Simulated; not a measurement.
## What a change does: single-point calculation on CH4AlCl

System: CH4AlCl, SMILES [CH3][AlH][Cl].
Method of run 1: RKS SPW92/def2-TZVPP.

The geometry comes from this level: PBE0-D4/def2-TZVP. Text and figures count atoms from 1; the logs count them from 0 in places.

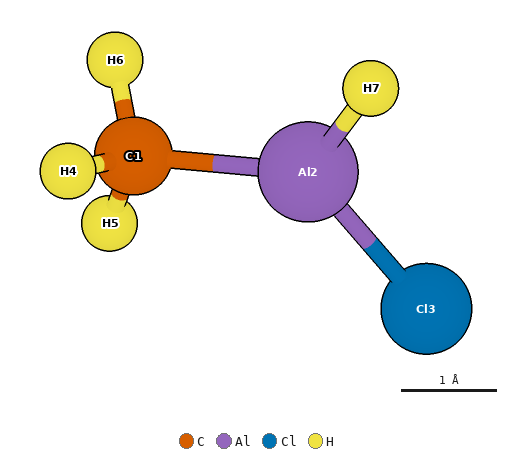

Fig. 1: The input geometry (ball-and-stick view, seen at a tilt; atoms are numbered from 1 in the order of the input). Sticks mark near contacts. Bond lengths as drawn: Al–C 1.94 Å, Al–Cl 2.10 Å, Al–H 1.58 Å and C–H 1.09 to 1.10 Å.

**Input file, run 1**
```yaml
crystal:
  periodic: [false, false, false]
  atoms:
    - {symbol: C, position_ang: [-0.712193, 0.523037, -0.285539]}
    - {symbol: Al, position_ang: [0.857129, -0.506653, 0.197563]}
    - {symbol: Cl, position_ang: [0.695712, -2.008132, 1.663909]}
    - {symbol: H, position_ang: [-0.538844, 1.590278, -0.112359]}
    - {symbol: H, position_ang: [-1.598412, 0.225680, 0.277738]}
    - {symbol: H, position_ang: [-0.932144, 0.413779, -1.352526]}
    - {symbol: H, position_ang: [2.289851, -0.305990, -0.434588]}
basis:
  gaussian: {orbitals: def2-TZVPP}
hamiltonian: {xc: lda}
output: {orbitals: {seedname: orbitals}}
```

Hardware: 2 CPU threads, shared host.

**Output (run 1)**
```
Functional definition: SPW92
  exchange = slater_x
  correlation = pw_c
979 factors; their error is unknown
mean field evaluation 1: about -20134.0287 eV, gradient 6.8e1 eV
mean field evaluation 2: about -20114.6557 eV, gradient 9.5e1 eV
mean field evaluation 4: about -20144.6436 eV, gradient 7.9e0 eV
mean field evaluation 8: about -20144.7758 eV, gradient 1.6e-1 eV
mean field evaluation 16: about -20144.7579 eV, gradient 1.5e-4 eV
mean field -20144.75786130 eV, -740.3061967954 hartree, gradient 4.7e-5 eV, S^2 0.000000; 0 other end points of the search recorded, 0 dependent functions left out
reference -20144.75790016 eV, -740.3061982236 hartree; 20, 20 occupied and 151, 151 virtual orbitals, 979 factors
Total energy: -20144.75790016 eV, -740.3061982236 hartree
```

For run 2 the input was changed thus:
```diff
-hamiltonian: {xc: lda}
+correlation: {method: ccsd_t}
```

What does this change do to the results?

The total energies belong to different methods, so their difference says nothing on which is more stable or more accurate. The HOMO goes from −7.01 to −11.32 eV. The LUMO goes from −2.14 to 1.58 eV.

**Output (run 2)**
```
Functional definition: HF
  exchange = exact_x
  correlation = 0
985 factors; integrals over basis functions are off by at most 1.2e-3 eV
mean field evaluation 1: about -20181.2209 eV, gradient 2.8e1 eV
mean field evaluation 2: about -20181.3097 eV, gradient 2.8e1 eV
mean field evaluation 4: about -20183.4016 eV, gradient 2.2e0 eV
mean field evaluation 8: about -20183.4300 eV, gradient 1.5e-1 eV
mean field evaluation 16: about -20182.9488 eV, gradient 1.2e1 eV
mean field -20183.43010406 eV, -741.7273755040 hartree, gradient 2.3e-6 eV, S^2 0.000000; 0 other end points of the search recorded, 0 dependent functions left out
11 core orbitals not correlated: weight in the atoms' cores, before any rotation towards them, 1.000 or more for the frozen orbitals, at most 0.000 for the correlated occupied ones
reference -20183.43010406 eV, -741.7273755040 hartree; 9, 9 occupied and 151, 151 virtual orbitals, 985 factors
second order -12.17605273 eV of doubles, -0.00000000 eV of singles
cycle   1  -12.95342817 eV  change   -7.8e-1 eV  update   6.7e-2
cycle   2  -13.26304346 eV  change   -3.1e-1 eV  update   2.0e-2
cycle   3  -13.29819122 eV  change   -3.5e-2 eV  update   7.4e-3
cycle   4  -13.29481648 eV  change    3.4e-3 eV  update   2.0e-3
cycle   5  -13.29434763 eV  change    4.7e-4 eV  update   7.5e-4
cycle   6  -13.29431081 eV  change    3.7e-5 eV  update   2.2e-4
cycle   7  -13.29429025 eV  change    2.1e-5 eV  update   6.8e-5
cycle   8  -13.29430187 eV  change   -1.2e-5 eV  update   2.4e-5
cycle   9  -13.29430097 eV  change    9.0e-7 eV  update   7.3e-6
perturbative correction -0.49717018 eV, -0.0182706673 hartree
Total energy: -20197.22157522 eV, -742.2342027208 hartree
```

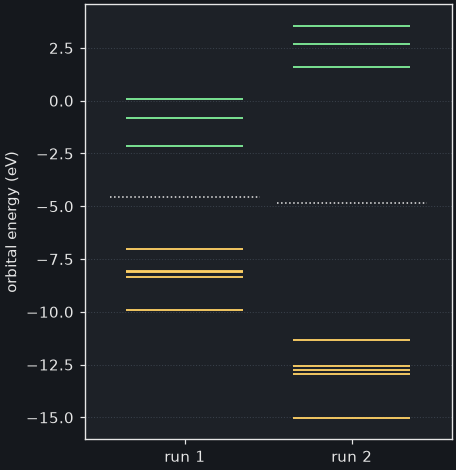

Fig. 2: The five highest filled and three lowest empty orbital energies of the two runs; the dotted lines part filled from empty levels. The HOMO–LUMO gap is 4.87 eV in run 1 and 12.90 eV in run 2.

**The two runs side by side**

| quantity | run 1 | run 2 |
| --- | --- | --- |
| outcome | converged | converged |
| total energy (hartree) | −740.306198 | −742.234203 |
| HOMO (eV) | −7.01 | −11.32 |
| LUMO (eV) | −2.14 | 1.58 |
| basis functions | 171 | 171 |
| wall time (shared host) | 1 s | 16 s |
